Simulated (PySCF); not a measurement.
# Excited-state calculation, with input and output: C₇H₁₂P (charge +1)

- system: C₇H₁₂P, charge +1
- method: TDDFT CAM-B3LYP/def2-SVPD, vertical, IEF-PCM cyclohexane (non-equilibrium linear response), core orbitals frozen in the response (PySCF 2.14.0)

The geometry comes from this level: PBE0-D3(BJ)/def2-SVP. It belongs to a series of runs on one base structure; here: solvent cyclohexane.

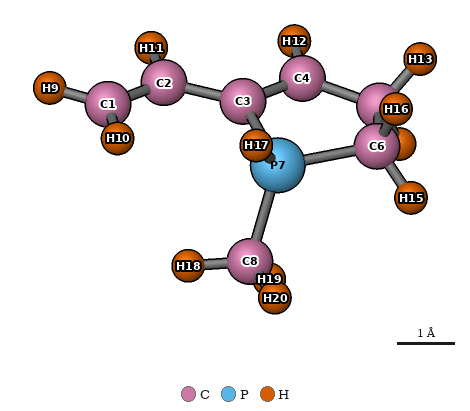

Fig. 1: The input geometry (ball-and-stick view, seen at a tilt; atoms are numbered from 1 in the order of the input). Bond lengths as drawn: C–C 1.34 to 1.54 Å, C–H 1.09 to 1.10 Å, C–P 1.79 to 1.82 Å and H–P 1.41 Å.

## Input file
```
{"job": {"kind": "uv", "xc": "CAM-B3LYP", "basis": "def2-SVPD", "solvent": "cyclohexane", "nstates": 6, "ntriplets": 0}, "charge": 1, "multiplicity": 1}
C      1.665293    -2.092221    -1.255959
C      1.761700    -0.757814    -1.199802
C      0.711805     0.136030    -0.737466
C      0.719755     1.489526    -0.716071
C     -0.459731     2.223646    -0.165383
C     -1.616315     1.228068     0.050898
P     -0.826875    -0.407075     0.008508
C     -0.618777    -1.190148     1.614648
H      2.492559    -2.704680    -1.619785
H      0.761085    -2.633948    -0.956634
H      2.684890    -0.268096    -1.526230
H      1.589999     2.049198    -1.075202
H     -0.766698     3.039368    -0.839106
H     -0.174308     2.716796     0.780616
H     -2.178414     1.386257     0.982225
H     -2.336286     1.264290    -0.780999
H     -1.554589    -1.301566    -0.806429
H     -0.002568    -2.094410     1.507333
H     -0.108969    -0.485999     2.288035
H     -1.600574    -1.461899     2.029656
```

The first line tells a small driver script what to run in PySCF; the rest is the geometry in Å.

Hardware: 1 CPU thread, shared host.

Command:
```bash
OMP_NUM_THREADS=1 python <driver script> task.json out
```

## Log
```
coarse grid: 16672 points
cycle   1  E = -614.5095764764  dE =  1.416e+00  |g| = 3.527e-01  |ddm| = 9.425e+00
cycle   2  E = -614.5349241845  dE = -2.535e-02  |g| = 2.372e-01  |ddm| = 1.752e+00
cycle   3  E = -614.5500864757  dE = -1.516e-02  |g| = 4.252e-02  |ddm| = 7.336e-01
cycle   4  E = -614.5504741494  dE = -3.877e-04  |g| = 2.573e-02  |ddm| = 1.521e-01
cycle   5  E = -614.5506427643  dE = -1.686e-04  |g| = 2.840e-03  |ddm| = 6.378e-02
cycle   6  E = -614.5506454024  dE = -2.638e-06  |g| = 1.334e-03  |ddm| = 1.218e-02
final grid: 154848 points
cycle   7  E = -614.6473476735  dE = -3.756e-05  |g| = 3.693e-03  |ddm| = 1.315e-01
cycle   8  E = -614.6473487426  dE = -1.069e-06  |g| = 3.235e-03  |ddm| = 1.828e-02
cycle   9  E = -614.6473513983  dE = -2.656e-06  |g| = 4.120e-04  |ddm| = 7.548e-03
cycle  10  E = -614.6473514316  dE = -3.323e-08  |g| = 2.013e-04  |ddm| = 1.254e-03
cycle  11  E = -614.6473514418  dE = -1.024e-08  |g| = 3.453e-05  |ddm| = 5.136e-04
cycle  12  E = -614.6473514421  dE = -3.365e-10  |g| = 7.692e-06  |ddm| = 1.147e-04
```

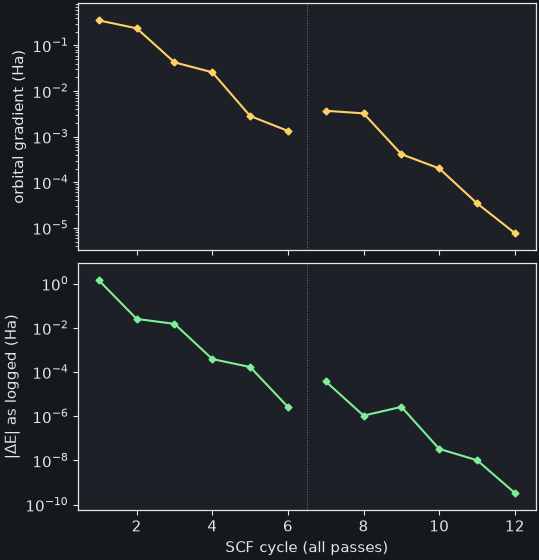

Fig. 2: Convergence of the self-consistent field: orbital gradient and size of the energy change against the SCF cycle. The dotted line marks the change from a coarse to the final integration grid. The first 6 cycles use a coarse grid, the final grid takes over at cycle 7, and the field converges after 12 cycles in all.

```
converged SCF energy = -614.6473514421

Static polarisability (au): isotropic 114.417, principal 82.549 108.414 152.288

Singlet excitations
state   eV       nm        f      main configurations
  1   5.3984    229.7   0.61684   H->L 0.98
  2   6.5096    190.5   0.07641   H->L+1 0.84
  3   6.5662    188.8   0.02629   H->L+2 0.92
  4   6.8930    179.9   0.00578   H->L+3 0.87
  5   7.2133    171.9   0.00247   H-2->L 0.66, H-1->L 0.26
  6   7.3734    168.2   0.01616   H->L+5 0.42, H->L+4 0.33
```

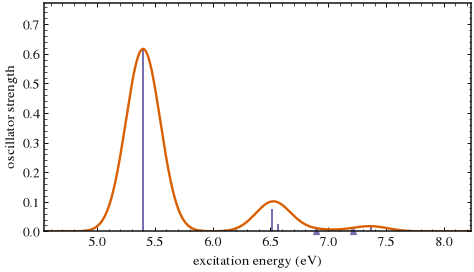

Fig. 3: Computed excitations as sticks (degenerate states added up, dark ones marked on the axis), with a Gaussian envelope of 0.35 eV full width at half maximum, scaled to the tallest. Of the 6 states the lowest lies at 5.40 eV (f = 0.617); the strongest line is at 5.40 eV, or 230 nm (f = 0.617).

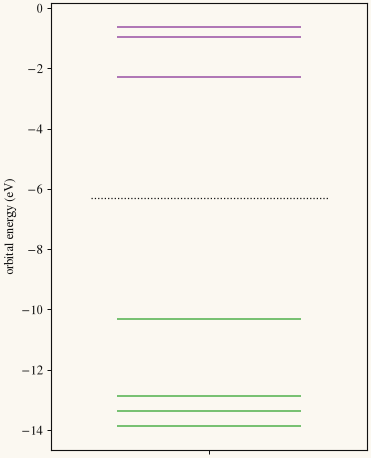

Fig. 4: Orbital energies near the frontier; the dotted line parts filled from empty levels, and levels within 0.02 eV of each other stand side by side. Highest filled −10.31 eV, lowest empty −2.30 eV, 8.01 eV apart.

## Summary

| quantity | value |
| --- | --- |
| outcome | converged |
| total energy | −614.647351 hartree |
| HOMO | −10.31 eV |
| LUMO | −2.30 eV |
| mean polarisability | 114.42 a.u. |
| lowest excitation | 5.40 eV |
| wall time | 81 s |
| peak memory | 1.4 GiB |

Hardware used: one thread of Intel Xeon Platinum 8259CL. The machine was shared with other jobs.
